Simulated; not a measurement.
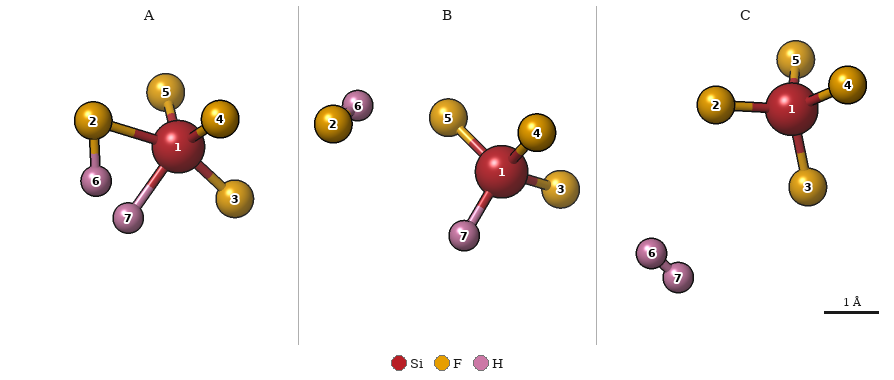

Three geometries of SiH$_{2}$F$_{4}$: a saddle point and the two minima that it joins, in shuffled order. The picture is a ball-and-stick view, seen at a tilt. Sticks join atoms that are closer than about 1.2 times the sum of their covalent radii (a little more with hydrogen).

Stationary points at PBE0-D4/def2-TZVP, single-point energies with wB97X-V, r2SCAN-D4, PBE-D4 (def2-TZVPP where no basis is named). The energies are electronic, without zero-point or thermal terms, and both ends are the minima reached downhill from the saddle, with any fragments still in contact.

**Identify the saddle point and describe the reaction.**

Frame A is the saddle point. Counted by bonded pieces, C holds H₂ + SiF₄ and B holds HF + SiHF₃. From C over the saddle to B, bonds form: Si1–H7 (3.84 → 1.65 → 1.46 Å), F2–H6 (3.06 → 1.17 → 0.92 Å). Bonds break: Si1–F2 (1.56 → 1.85 → 3.45 Å), H6–H7 (0.75 → 1.01 → 3.18 Å). The saddle has one imaginary mode, 1057i cm⁻¹. With wB97X-V the barrier is 251.9 kJ/mol from C and 142.0 kJ/mol from B, and B lies 109.9 kJ/mol above C.

```
    level  barrier from C (kJ/mol)  barrier from B (kJ/mol)  B less C (kJ/mol)
  wB97X-V                    251.9                    142.0              109.9
r2SCAN-D4                    239.6                    120.7              118.9
   PBE-D4                    220.0                    118.5              101.5
```

Limits of the set-up: the start holds two separate molecules, 3.1 Å apart at their closest, whose relative position is a soft coordinate.

Wall-clock times with 7 atoms in the input: PBE-D4/def2-TZVPP (3 runs), 1.8 to 2.5 s each; r2SCAN-D4/def2-TZVPP (3 runs), 3.2 to 4.3 s each; wB97X-V/def2-TZVPP (3 runs), 6.5 to 7.5 s each; PBE0-D4/def2-TZVP vibrational analysis (3 runs), 96 s to 1.8 min each. They ran on 4 threads of Intel Xeon at 2.5 GHz. Launch command: `dft run in.yaml --threads 4 --pin off --events-out ev --progress --plain --max-ram 9574MiB`. This isn't a like-for-like benchmark. The hosts were shared, so the times are rough. The program was a development build.
